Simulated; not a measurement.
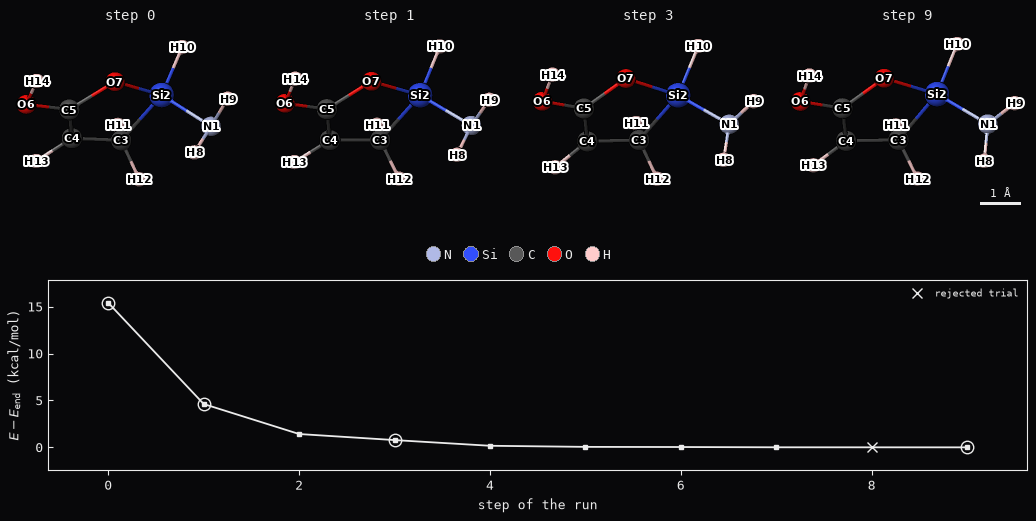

Frames of a relaxation of C3H7NO2Si, marked on the history of the run. Style: ball-and-stick. Shown from a free direction.

The run was meant to prepare an end point of a later path (inversion) calculation, from a guessed geometry; whether the relaxed structure still is that end point isn't judged here.

Method: RKS B3LYP-D4/def2-SVP. Settings: no spin polarisation; force threshold 0.015 eV/Å; at most 40 steps.

**What happens along the run?**

The atom that moves furthest after the best rigid fit is H8 (0.43 Å). By element the largest moves are H 0.43 Å, O 0.22 Å, C 0.12 Å, N 0.10 Å, Si 0.08 Å. Among the contacts that change: C3–C4 1.428 → 1.514 Å, N1–H9 1.096 → 1.015 Å, Si2–O7 1.659 → 1.734 Å, C5–O7 1.418 → 1.362 Å. Among the angles between lasting bonds that change: Si2–N1–H8 106.4° → 121.1°, Si2–N1–H9 107.2° → 121.6°, H8–N1–H9 101.5° → 111.4°. The energy falls by 15.4 kcal/mol in 8 accepted moves (9 points after the start). Largest force component: 3.7 eV/Å at the start, 0.0088 eV/Å at the end. The line search rejected the trial step at point 8 of the run, counted from 0. The run took 32 s on 2 threads of Intel(R) Xeon(R) 6975P-C (Granite Rapids), on a shared host, peak memory 0.42 GiB. From step 0 to 1: H8 moves most (0.11 Å), energy −10.8 kcal/mol. From step 1 to 3: H8 moves most (0.26 Å), energy −3.85 kcal/mol. From step 3 to 9: H12 moves most (0.10 Å), energy −0.78 kcal/mol.
